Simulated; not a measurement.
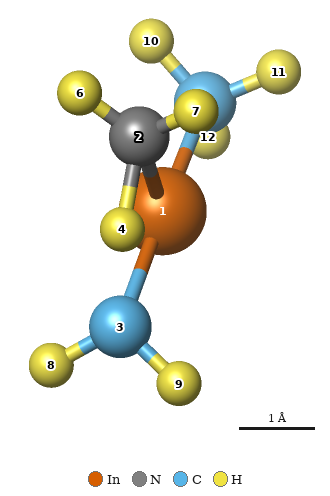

Fig. 1: The structure as given in the input (ball-and-stick view, seen at an oblique angle; atoms are numbered from 1 in the order of the input). Sticks mark near contacts.

## Molecular dynamics, with input and output: C2H8InN (part 1 of 3)

- system: C2H8InN
- method: RHF/def2-SVP

It belongs to a series of runs on one base structure; here: dynamics from the highest image of the converged band. Figures and captions count atoms from 1; the log counts them from 0 in places.

**The input**
```yaml
crystal:
  periodic: [false, false, false]
  atoms:
    - { symbol: In, position_ang: [-0.211021, -0.105474, -0.595593] }
    - { symbol: "N", position_ang: [0.859554, 0.106443, 1.45566] }
    - { symbol: C, position_ang: [1.702075, -1.069377, -0.759752] }
    - { symbol: H, position_ang: [1.601668, -0.530055, 0.658423] }
    - { symbol: C, position_ang: [-2.179452, 0.8163, -0.584429] }
    - { symbol: H, position_ang: [0.579064, -0.418769, 2.270346] }
    - { symbol: H, position_ang: [1.242629, 0.977132, 1.792121] }
    - { symbol: H, position_ang: [1.622512, -2.13267, -1.009976] }
    - { symbol: H, position_ang: [2.345362, -0.593874, -1.5085] }
    - { symbol: H, position_ang: [-2.764326, 0.434572, 0.254488] }
    - { symbol: H, position_ang: [-2.078918, 1.896868, -0.461799] }
    - { symbol: H, position_ang: [-2.71895, 0.618802, -1.510887] }
basis:
  gaussian: { orbitals: def2-SVP }
hamiltonian:
  xc: hf
md:
  timestep: 0.5
  n_steps: 200
  ensemble: nve
  temperature: 100.0
  initial_velocities: maxwell_boltzmann
  seed: 4545
```

Machine: 2 threads of AMD EPYC (Zen 5), 16 GiB of memory available, shared host.

Run as:
```bash
dft run input.yaml --threads 2 --pin off --max-ram 3072MiB --backend cpu --events-out ev --progress --plain --runs-dir out
```

**Log**
```
Engine: dft, x86_64-unknown-linux-gnu
Functional definition: HF
  exchange = exact_x
  correlation = 0
1297 factors; integrals over basis functions are off by at most 4.5e-4 eV
mean field evaluation 1: about -8807.0867 eV, gradient 4.1e1 eV
mean field evaluation 2: about -8807.1784 eV, gradient 4.1e1 eV
mean field evaluation 4: about -8811.6046 eV, gradient 3.2e0 eV
mean field evaluation 8: about -8811.6638 eV, gradient 8.6e-4 eV
mean field -8811.66381901 eV, -323.8226725885 hartree, gradient 1.3e-5 eV, S^2 0.000000; 0 other end points of the search recorded, 0 dependent functions left out
the calculation of the forces begins
reference -8811.66381901 eV, -323.8226725885 hartree; 24, 24 occupied and 84, 84 virtual orbitals, 1297 factors
md step     0: t =     0.00 fs  T =   100.0 K  F+E_penalty+E_count = -8811.66381901 eV  E_kin = 0.129260 eV  conserved = -8811.53455901 eV  (36 SCF iters)
these checks for a lower state are left out or cut short: starts, cluster_reference, orbital_swaps, neighbouring_geometries, increment
1297 factors; integrals over basis functions are off by at most 4.5e-4 eV
mean field evaluation 16: about -8811.6607 eV, gradient 2.1e-5 eV
mean field -8811.66070473 eV, -323.8225581405 hartree, gradient 3.1e-5 eV, S^2 0.000000; 0 other end points of the search recorded, 0 dependent functions left out
the calculation of the forces begins
reference -8811.66070473 eV, -323.8225581405 hartree; 24, 24 occupied and 84, 84 virtual orbitals, 1297 factors
md step     1: t =     0.50 fs  T =    97.6 K  F+E_penalty+E_count = -8811.66070473 eV  E_kin = 0.126208 eV  conserved = -8811.53449716 eV  (29 SCF iters)
[... from here on the SCF iterations and repeated set-up lines of each step are left out, up to the last step ...]
md step     2: t =     1.00 fs  T =    91.3 K  F+E_penalty+E_count = -8811.65234584 eV  E_kin = 0.118027 eV  conserved = -8811.53431925 eV  (29 SCF iters)
md step     3: t =     1.50 fs  T =    83.1 K  F+E_penalty+E_count = -8811.64153520 eV  E_kin = 0.107447 eV  conserved = -8811.53408849 eV  (29 SCF iters)
md step     4: t =     2.00 fs  T =    75.8 K  F+E_penalty+E_count = -8811.63187232 eV  E_kin = 0.097979 eV  conserved = -8811.53389308 eV  (29 SCF iters)
md step     5: t =     2.50 fs  T =    71.6 K  F+E_penalty+E_count = -8811.62640447 eV  E_kin = 0.092600 eV  conserved = -8811.53380464 eV  (29 SCF iters)
md step     6: t =     3.00 fs  T =    71.7 K  F+E_penalty+E_count = -8811.62653343 eV  E_kin = 0.092693 eV  conserved = -8811.53384053 eV  (29 SCF iters)
md step     7: t =     3.50 fs  T =    75.7 K  F+E_penalty+E_count = -8811.63174976 eV  E_kin = 0.097794 eV  conserved = -8811.53395586 eV  (30 SCF iters)
md step     8: t =     4.00 fs  T =    82.2 K  F+E_penalty+E_count = -8811.64031647 eV  E_kin = 0.106246 eV  conserved = -8811.53407051 eV  (29 SCF iters)
md step     9: t =     4.50 fs  T =    90.0 K  F+E_penalty+E_count = -8811.65049752 eV  E_kin = 0.116384 eV  conserved = -8811.53411371 eV  (30 SCF iters)
md step    10: t =     5.00 fs  T =    98.7 K  F+E_penalty+E_count = -8811.66166138 eV  E_kin = 0.127602 eV  conserved = -8811.53405938 eV  (36 SCF iters)
md step    11: t =     5.50 fs  T =   108.9 K  F+E_penalty+E_count = -8811.67471368 eV  E_kin = 0.140775 eV  conserved = -8811.53393844 eV  (36 SCF iters)
md step    12: t =     6.00 fs  T =   122.1 K  F+E_penalty+E_count = -8811.69166308 eV  E_kin = 0.157834 eV  conserved = -8811.53382942 eV  (36 SCF iters)
md step    13: t =     6.50 fs  T =   139.7 K  F+E_penalty+E_count = -8811.71445988 eV  E_kin = 0.180623 eV  conserved = -8811.53383658 eV  (37 SCF iters)
md step    14: t =     7.00 fs  T =   162.0 K  F+E_penalty+E_count = -8811.74344669 eV  E_kin = 0.209385 eV  conserved = -8811.53406212 eV  (36 SCF iters)
md step    15: t =     7.50 fs  T =   186.7 K  F+E_penalty+E_count = -8811.77588815 eV  E_kin = 0.241326 eV  conserved = -8811.53456262 eV  (37 SCF iters)
md step    16: t =     8.00 fs  T =   208.9 K  F+E_penalty+E_count = -8811.80526549 eV  E_kin = 0.269986 eV  conserved = -8811.53527985 eV  (37 SCF iters)
md step    17: t =     8.50 fs  T =   221.6 K  F+E_penalty+E_count = -8811.82235321 eV  E_kin = 0.286391 eV  conserved = -8811.53596246 eV  (37 SCF iters)
md step    18: t =     9.00 fs  T =   218.9 K  F+E_penalty+E_count = -8811.81911889 eV  E_kin = 0.282952 eV  conserved = -8811.53616667 eV  (36 SCF iters)
md step    19: t =     9.50 fs  T =   200.9 K  F+E_penalty+E_count = -8811.79513199 eV  E_kin = 0.259631 eV  conserved = -8811.53550126 eV  (37 SCF iters)
md step    20: t =    10.00 fs  T =   176.8 K  F+E_penalty+E_count = -8811.76262337 eV  E_kin = 0.228498 eV  conserved = -8811.53412575 eV  (36 SCF iters)
md step    21: t =    10.50 fs  T =   162.7 K  F+E_penalty+E_count = -8811.74327100 eV  E_kin = 0.210295 eV  conserved = -8811.53297647 eV  (40 SCF iters)
md step    22: t =    11.00 fs  T =   171.2 K  F+E_penalty+E_count = -8811.75436703 eV  E_kin = 0.221322 eV  conserved = -8811.53304523 eV  (31 SCF iters)
md step    23: t =    11.50 fs  T =   201.6 K  F+E_penalty+E_count = -8811.79487415 eV  E_kin = 0.260578 eV  conserved = -8811.53429624 eV  (37 SCF iters)
md step    24: t =    12.00 fs  T =   240.0 K  F+E_penalty+E_count = -8811.84596850 eV  E_kin = 0.310237 eV  conserved = -8811.53573151 eV  (37 SCF iters)
md step    25: t =    12.50 fs  T =   269.8 K  F+E_penalty+E_count = -8811.88522565 eV  E_kin = 0.348746 eV  conserved = -8811.53647926 eV  (37 SCF iters)
md step    26: t =    13.00 fs  T =   281.1 K  F+E_penalty+E_count = -8811.89972080 eV  E_kin = 0.363324 eV  conserved = -8811.53639645 eV  (37 SCF iters)
md step    27: t =    13.50 fs  T =   273.3 K  F+E_penalty+E_count = -8811.88903626 eV  E_kin = 0.353233 eV  conserved = -8811.53580325 eV  (37 SCF iters)
md step    28: t =    14.00 fs  T =   252.3 K  F+E_penalty+E_count = -8811.86111025 eV  E_kin = 0.326060 eV  conserved = -8811.53505006 eV  (37 SCF iters)
md step    29: t =    14.50 fs  T =   226.4 K  F+E_penalty+E_count = -8811.82703951 eV  E_kin = 0.292698 eV  conserved = -8811.53434200 eV  (37 SCF iters)
md step    30: t =    15.00 fs  T =   204.2 K  F+E_penalty+E_count = -8811.79771539 eV  E_kin = 0.263947 eV  conserved = -8811.53376801 eV  (38 SCF iters)
md step    31: t =    15.50 fs  T =   192.5 K  F+E_penalty+E_count = -8811.78216402 eV  E_kin = 0.248790 eV  conserved = -8811.53337423 eV  (30 SCF iters)
md step    32: t =    16.00 fs  T =   196.0 K  F+E_penalty+E_count = -8811.78660561 eV  E_kin = 0.253394 eV  conserved = -8811.53321146 eV  (30 SCF iters)
md step    33: t =    16.50 fs  T =   216.8 K  F+E_penalty+E_count = -8811.81355334 eV  E_kin = 0.280208 eV  conserved = -8811.53334556 eV  (31 SCF iters)
md step    34: t =    17.00 fs  T =   252.9 K  F+E_penalty+E_count = -8811.86079687 eV  E_kin = 0.326956 eV  conserved = -8811.53384135 eV  (38 SCF iters)
md step    35: t =    17.50 fs  T =   298.5 K  F+E_penalty+E_count = -8811.92053921 eV  E_kin = 0.385820 eV  conserved = -8811.53471919 eV  (37 SCF iters)
md step    36: t =    18.00 fs  T =   343.1 K  F+E_penalty+E_count = -8811.97938504 eV  E_kin = 0.443512 eV  conserved = -8811.53587296 eV  (37 SCF iters)
md step    37: t =    18.50 fs  T =   374.0 K  F+E_penalty+E_count = -8812.02041852 eV  E_kin = 0.483460 eV  conserved = -8811.53695802 eV  (37 SCF iters)
md step    38: t =    19.00 fs  T =   380.3 K  F+E_penalty+E_count = -8812.02889168 eV  E_kin = 0.491542 eV  conserved = -8811.53734975 eV  (37 SCF iters)
md step    39: t =    19.50 fs  T =   359.9 K  F+E_penalty+E_count = -8812.00164524 eV  E_kin = 0.465217 eV  conserved = -8811.53642791 eV  (37 SCF iters)
md step    40: t =    20.00 fs  T =   325.8 K  F+E_penalty+E_count = -8811.95541629 eV  E_kin = 0.421083 eV  conserved = -8811.53433330 eV  (38 SCF iters)
md step    41: t =    20.50 fs  T =   302.3 K  F+E_penalty+E_count = -8811.92320250 eV  E_kin = 0.390721 eV  conserved = -8811.53248162 eV  (38 SCF iters)
md step    42: t =    21.00 fs  T =   309.8 K  F+E_penalty+E_count = -8811.93291313 eV  E_kin = 0.400405 eV  conserved = -8811.53250808 eV  (30 SCF iters)
md step    43: t =    21.50 fs  T =   348.0 K  F+E_penalty+E_count = -8811.98419321 eV  E_kin = 0.449829 eV  conserved = -8811.53436437 eV  (38 SCF iters)
md step    44: t =    22.00 fs  T =   396.6 K  F+E_penalty+E_count = -8812.04907549 eV  E_kin = 0.512680 eV  conserved = -8811.53639501 eV  (40 SCF iters)
md step    45: t =    22.50 fs  T =   431.8 K  F+E_penalty+E_count = -8812.09546165 eV  E_kin = 0.558197 eV  conserved = -8811.53726476 eV  (38 SCF iters)
md step    46: t =    23.00 fs  T =   441.4 K  F+E_penalty+E_count = -8812.10739623 eV  E_kin = 0.570495 eV  conserved = -8811.53690144 eV  (37 SCF iters)
md step    47: t =    23.50 fs  T =   426.9 K  F+E_penalty+E_count = -8812.08771598 eV  E_kin = 0.551798 eV  conserved = -8811.53591806 eV  (38 SCF iters)
md step    48: t =    24.00 fs  T =   398.4 K  F+E_penalty+E_count = -8812.04980614 eV  E_kin = 0.514930 eV  conserved = -8811.53487635 eV  (37 SCF iters)
md step    49: t =    24.50 fs  T =   367.5 K  F+E_penalty+E_count = -8812.00907526 eV  E_kin = 0.475026 eV  conserved = -8811.53404893 eV  (39 SCF iters)
md step    50: t =    25.00 fs  T =   344.1 K  F+E_penalty+E_count = -8811.97831844 eV  E_kin = 0.444818 eV  conserved = -8811.53350087 eV  (39 SCF iters)
md step    51: t =    25.50 fs  T =   335.0 K  F+E_penalty+E_count = -8811.96623306 eV  E_kin = 0.433006 eV  conserved = -8811.53322671 eV  (31 SCF iters)
md step    52: t =    26.00 fs  T =   343.5 K  F+E_penalty+E_count = -8811.97718669 eV  E_kin = 0.443950 eV  conserved = -8811.53323651 eV  (31 SCF iters)
md step    53: t =    26.50 fs  T =   369.3 K  F+E_penalty+E_count = -8812.01094529 eV  E_kin = 0.477365 eV  conserved = -8811.53358045 eV  (39 SCF iters)
md step    54: t =    27.00 fs  T =   408.2 K  F+E_penalty+E_count = -8812.06197767 eV  E_kin = 0.527657 eV  conserved = -8811.53432105 eV  (38 SCF iters)
md step    55: t =    27.50 fs  T =   451.3 K  F+E_penalty+E_count = -8812.11877210 eV  E_kin = 0.583321 eV  conserved = -8811.53545071 eV  (38 SCF iters)
md step    56: t =    28.00 fs  T =   485.6 K  F+E_penalty+E_count = -8812.16444606 eV  E_kin = 0.627698 eV  conserved = -8811.53674761 eV  (38 SCF iters)
md step    57: t =    28.50 fs  T =   497.5 K  F+E_penalty+E_count = -8812.18075662 eV  E_kin = 0.643130 eV  conserved = -8811.53762656 eV  (37 SCF iters)
md step    58: t =    29.00 fs  T =   479.7 K  F+E_penalty+E_count = -8812.15732585 eV  E_kin = 0.620089 eV  conserved = -8811.53723693 eV  (37 SCF iters)
md step    59: t =    29.50 fs  T =   439.9 K  F+E_penalty+E_count = -8812.10375028 eV  E_kin = 0.568558 eV  conserved = -8811.53519195 eV  (38 SCF iters)
md step    60: t =    30.00 fs  T =   402.9 K  F+E_penalty+E_count = -8812.05343004 eV  E_kin = 0.520806 eV  conserved = -8811.53262429 eV  (38 SCF iters)
md step    61: t =    30.50 fs  T =   397.3 K  F+E_penalty+E_count = -8812.04539178 eV  E_kin = 0.513596 eV  conserved = -8811.53179546 eV  (31 SCF iters)
md step    62: t =    31.00 fs  T =   431.9 K  F+E_penalty+E_count = -8812.09187598 eV  E_kin = 0.558291 eV  conserved = -8811.53358496 eV  (38 SCF iters)
md step    63: t =    31.50 fs  T =   487.3 K  F+E_penalty+E_count = -8812.16619759 eV  E_kin = 0.629891 eV  conserved = -8811.53630666 eV  (38 SCF iters)
md step    64: t =    32.00 fs  T =   532.7 K  F+E_penalty+E_count = -8812.22637225 eV  E_kin = 0.688517 eV  conserved = -8811.53785511 eV  (38 SCF iters)
md step    65: t =    32.50 fs  T =   548.1 K  F+E_penalty+E_count = -8812.24610382 eV  E_kin = 0.708423 eV  conserved = -8811.53768048 eV  (37 SCF iters)
md step    66: t =    33.00 fs  T =   532.6 K  F+E_penalty+E_count = -8812.22483638 eV  E_kin = 0.688382 eV  conserved = -8811.53645388 eV  (46 SCF iters)
md step    67: t =    33.50 fs  T =   498.4 K  F+E_penalty+E_count = -8812.17922623 eV  E_kin = 0.644222 eV  conserved = -8811.53500378 eV  (40 SCF iters)
md step    68: t =    34.00 fs  T =   461.8 K  F+E_penalty+E_count = -8812.13078411 eV  E_kin = 0.596956 eV  conserved = -8811.53382856 eV  (40 SCF iters)
md step    69: t =    34.50 fs  T =   436.8 K  F+E_penalty+E_count = -8812.09768889 eV  E_kin = 0.564574 eV  conserved = -8811.53311534 eV  (39 SCF iters)
md step    70: t =    35.00 fs  T =   432.0 K  F+E_penalty+E_count = -8812.09125860 eV  E_kin = 0.558364 eV  conserved = -8811.53289450 eV  (32 SCF iters)
md step    71: t =    35.50 fs  T =   450.2 K  F+E_penalty+E_count = -8812.11504955 eV  E_kin = 0.581893 eV  conserved = -8811.53315666 eV  (31 SCF iters)
md step    72: t =    36.00 fs  T =   488.1 K  F+E_penalty+E_count = -8812.16485309 eV  E_kin = 0.630955 eV  conserved = -8811.53389789 eV  (40 SCF iters)
md step    73: t =    36.50 fs  T =   536.8 K  F+E_penalty+E_count = -8812.22890557 eV  E_kin = 0.693819 eV  conserved = -8811.53508666 eV  (38 SCF iters)
md step    74: t =    37.00 fs  T =   582.0 K  F+E_penalty+E_count = -8812.28882154 eV  E_kin = 0.752273 eV  conserved = -8811.53654811 eV  (38 SCF iters)
md step    75: t =    37.50 fs  T =   607.4 K  F+E_penalty+E_count = -8812.32297741 eV  E_kin = 0.785186 eV  conserved = -8811.53779151 eV  (38 SCF iters)
md step    76: t =    38.00 fs  T =   600.9 K  F+E_penalty+E_count = -8812.31464311 eV  E_kin = 0.776680 eV  conserved = -8811.53796303 eV  (38 SCF iters)
md step    77: t =    38.50 fs  T =   563.5 K  F+E_penalty+E_count = -8812.26476006 eV  E_kin = 0.728428 eV  conserved = -8811.53633162 eV  (38 SCF iters)
md step    78: t =    39.00 fs  T =   516.7 K  F+E_penalty+E_count = -8812.20126509 eV  E_kin = 0.667831 eV  conserved = -8811.53343441 eV  (39 SCF iters)
md step    79: t =    39.50 fs  T =   493.2 K  F+E_penalty+E_count = -8812.16899490 eV  E_kin = 0.637484 eV  conserved = -8811.53151123 eV  (38 SCF iters)
md step    80: t =    40.00 fs  T =   513.9 K  F+E_penalty+E_count = -8812.19663027 eV  E_kin = 0.664205 eV  conserved = -8811.53242537 eV  (40 SCF iters)
md step    81: t =    40.50 fs  T =   568.9 K  F+E_penalty+E_count = -8812.27060982 eV  E_kin = 0.735331 eV  conserved = -8811.53527897 eV  (40 SCF iters)
md step    82: t =    41.00 fs  T =   626.6 K  F+E_penalty+E_count = -8812.34760220 eV  E_kin = 0.809984 eV  conserved = -8811.53761827 eV  (38 SCF iters)
md step    83: t =    41.50 fs  T =   658.8 K  F+E_penalty+E_count = -8812.38977383 eV  E_kin = 0.851619 eV  conserved = -8811.53815514 eV  (37 SCF iters)
md step    84: t =    42.00 fs  T =   656.2 K  F+E_penalty+E_count = -8812.38543296 eV  E_kin = 0.848204 eV  conserved = -8811.53722866 eV  (38 SCF iters)
md step    85: t =    42.50 fs  T =   626.9 K  F+E_penalty+E_count = -8812.34601758 eV  E_kin = 0.810304 eV  conserved = -8811.53571386 eV  (37 SCF iters)
md step    86: t =    43.00 fs  T =   587.4 K  F+E_penalty+E_count = -8812.29354375 eV  E_kin = 0.759273 eV  conserved = -8811.53427107 eV  (37 SCF iters)
md step    87: t =    43.50 fs  T =   554.6 K  F+E_penalty+E_count = -8812.25009024 eV  E_kin = 0.716853 eV  conserved = -8811.53323704 eV  (38 SCF iters)
md step    88: t =    44.00 fs  T =   540.9 K  F+E_penalty+E_count = -8812.23191529 eV  E_kin = 0.699167 eV  conserved = -8811.53274845 eV  (38 SCF iters)
md step    89: t =    44.50 fs  T =   552.3 K  F+E_penalty+E_count = -8812.24681259 eV  E_kin = 0.713961 eV  conserved = -8811.53285154 eV  (37 SCF iters)
md step    90: t =    45.00 fs  T =   587.7 K  F+E_penalty+E_count = -8812.29314875 eV  E_kin = 0.759599 eV  conserved = -8811.53355008 eV  (37 SCF iters)
md step    91: t =    45.50 fs  T =   638.3 K  F+E_penalty+E_count = -8812.35985978 eV  E_kin = 0.825066 eV  conserved = -8811.53479340 eV  (40 SCF iters)
md step    92: t =    46.00 fs  T =   689.5 K  F+E_penalty+E_count = -8812.42761131 eV  E_kin = 0.891220 eV  conserved = -8811.53639106 eV  (37 SCF iters)
md step    93: t =    46.50 fs  T =   723.0 K  F+E_penalty+E_count = -8812.47241547 eV  E_kin = 0.934559 eV  conserved = -8811.53785598 eV  (37 SCF iters)
md step    94: t =    47.00 fs  T =   723.7 K  F+E_penalty+E_count = -8812.47381157 eV  E_kin = 0.935488 eV  conserved = -8811.53832384 eV  (37 SCF iters)
md step    95: t =    47.50 fs  T =   689.4 K  F+E_penalty+E_count = -8812.42803117 eV  E_kin = 0.891079 eV  conserved = -8811.53695216 eV  (36 SCF iters)
md step    96: t =    48.00 fs  T =   638.4 K  F+E_penalty+E_count = -8812.35920681 eV  E_kin = 0.825161 eV  conserved = -8811.53404554 eV  (37 SCF iters)
md step    97: t =    48.50 fs  T =   604.1 K  F+E_penalty+E_count = -8812.31261048 eV  E_kin = 0.780877 eV  conserved = -8811.53173381 eV  (36 SCF iters)
md step    98: t =    49.00 fs  T =   611.7 K  F+E_penalty+E_count = -8812.32284694 eV  E_kin = 0.790682 eV  conserved = -8811.53216465 eV  (37 SCF iters)
md step    99: t =    49.50 fs  T =   656.7 K  F+E_penalty+E_count = -8812.38364071 eV  E_kin = 0.848810 eV  conserved = -8811.53483031 eV  (37 SCF iters)
md step   100: t =    50.00 fs  T =   709.8 K  F+E_penalty+E_count = -8812.45478570 eV  E_kin = 0.917468 eV  conserved = -8811.53731737 eV  (37 SCF iters)
md step   101: t =    50.50 fs  T =   741.5 K  F+E_penalty+E_count = -8812.49655132 eV  E_kin = 0.958418 eV  conserved = -8811.53813289 eV  (37 SCF iters)
md step   102: t =    51.00 fs  T =   739.3 K  F+E_penalty+E_count = -8812.49311671 eV  E_kin = 0.955658 eV  conserved = -8811.53745843 eV  (36 SCF iters)
md step   103: t =    51.50 fs  T =   708.6 K  F+E_penalty+E_count = -8812.45202800 eV  E_kin = 0.915921 eV  conserved = -8811.53610710 eV  (37 SCF iters)
md step   104: t =    52.00 fs  T =   663.8 K  F+E_penalty+E_count = -8812.39276365 eV  E_kin = 0.858050 eV  conserved = -8811.53471388 eV  (36 SCF iters)
md step   105: t =    52.50 fs  T =   621.3 K  F+E_penalty+E_count = -8812.33666837 eV  E_kin = 0.803059 eV  conserved = -8811.53360958 eV  (37 SCF iters)
md step   106: t =    53.00 fs  T =   594.3 K  F+E_penalty+E_count = -8812.30113739 eV  E_kin = 0.768179 eV  conserved = -8811.53295881 eV  (37 SCF iters)
```

Time and hardware: the run behind this (12 atoms in its input) needed 2.4 min of wall time on 2 threads of AMD EPYC 9R45 (Zen 5). The machine was shared, and the program was a development build.
